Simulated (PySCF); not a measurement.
## Electronic structure of C₄H₁₂Br₂O₂Zn (ZnBr2(OMe2)2) in real space

Input file:

```
{"job": {"kind": "nmr", "xc": "PBE0", "basis": {"default": "pcSseg-1", "Zn": "pcSseg-2"}}, "charge": 0, "multiplicity": 1}
Zn     1.215129     0.028066     0.700865
Br     0.946561     0.120355     3.001449
Br     2.905135    -0.017985    -0.883796
O     -0.123853     1.450702    -0.099411
C      0.407712     2.619081    -0.693877
C     -1.333041     1.650585     0.603438
H      1.344504     2.328940    -1.187900
H      0.613177     3.388472     0.070044
H     -0.300638     3.020618    -1.437246
H     -1.187308     2.340182     1.451209
H     -2.102231     2.050579    -0.078050
H     -1.648867     0.674306     0.990586
O     -0.119484    -1.497443     0.092007
C     -0.259242    -2.649066     0.900565
C     -0.207173    -1.749574    -1.296355
H     -0.159756    -2.323459     1.944410
H      0.524977    -3.389415     0.666291
H     -1.250475    -3.105167     0.740753
H      0.607163    -2.414701    -1.628105
H     -1.183262    -2.203962    -1.534999
H     -0.106568    -0.786145    -1.810116
```

Launched as:

```sh
OMP_NUM_THREADS=2 python probes_run.py task.json out
```

Geometry: PBE0-D3(BJ)/def2-SVP.

These are results of PBE0/pcSseg-1 Zn:pcSseg-2, SCF density, gas phase, non-relativistic in PySCF, not measurements.

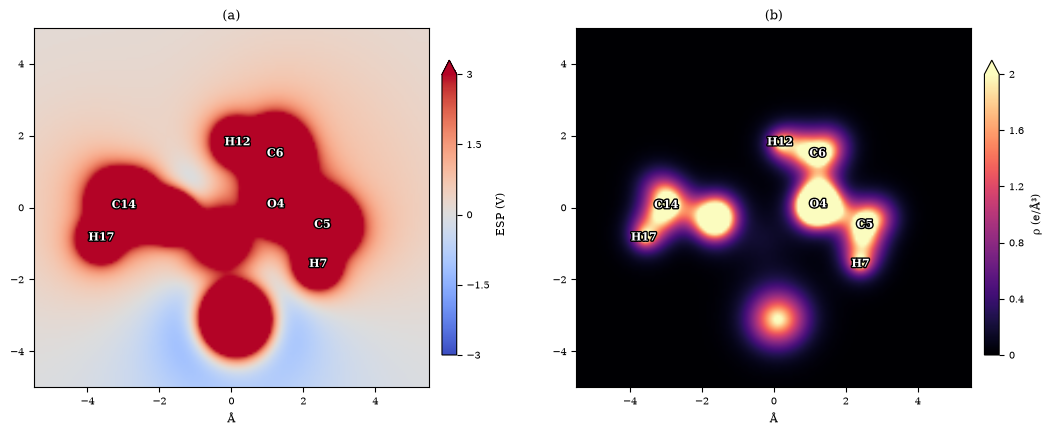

Figure 1. (a) electrostatic potential; (b) electron density on the plane of atoms C5, O4 and C6.

What do the fields say about this system?

Answer.
- The section cuts through O, C and H sites.
- C–O (1.41 Å): ρ is about 2 e/Å³ halfway, with its minimum of 1.7 e/Å³ about 0.5 Å from C.
- C–H (1.10 Å): the density is about 2 e/Å³ at the midpoint.
- Outside the dense part of the molecule the potential is most negative (−1.1 V) near Br3, which lies off the plane.

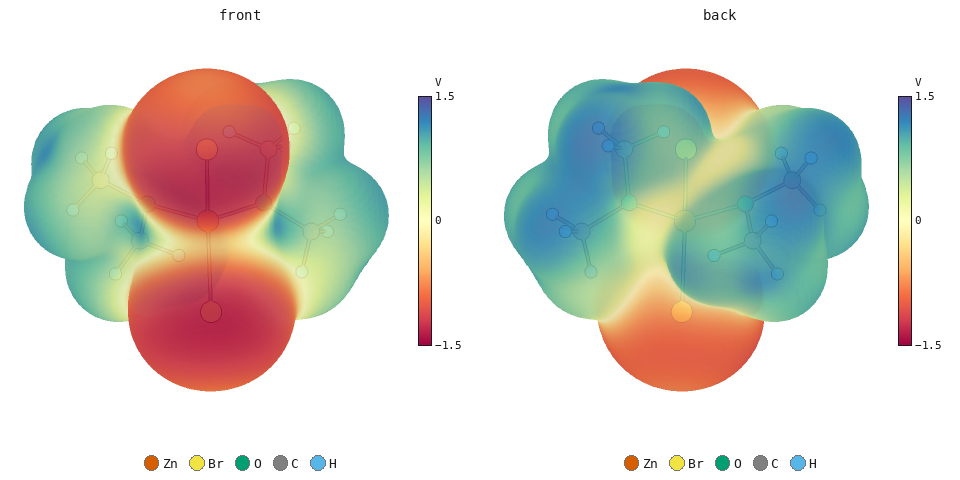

Figure 2. The electrostatic potential painted on the density surface at 0.002 e/bohr³, seen from the front and from behind; red is negative and blue positive.

Where is the surface potential most negative and most positive?

Answer. The most negative region (about −1.4 V) lies over Br2 and Br3, the most positive (about +1.3 V) over H9, H11, H18 and H20.

What dipole moment does the calculation give?

Answer. Its dipole moment is 6.49 D.

The PBE0/pcSseg-1 Zn:pcSseg-2 NMR shielding run behind this (21 atoms in its input) took 66 s of wall time on 2 threads of Intel Xeon 6975P-C, with a peak memory of 2.6 GiB. The host was shared with other jobs, which can slow a run.
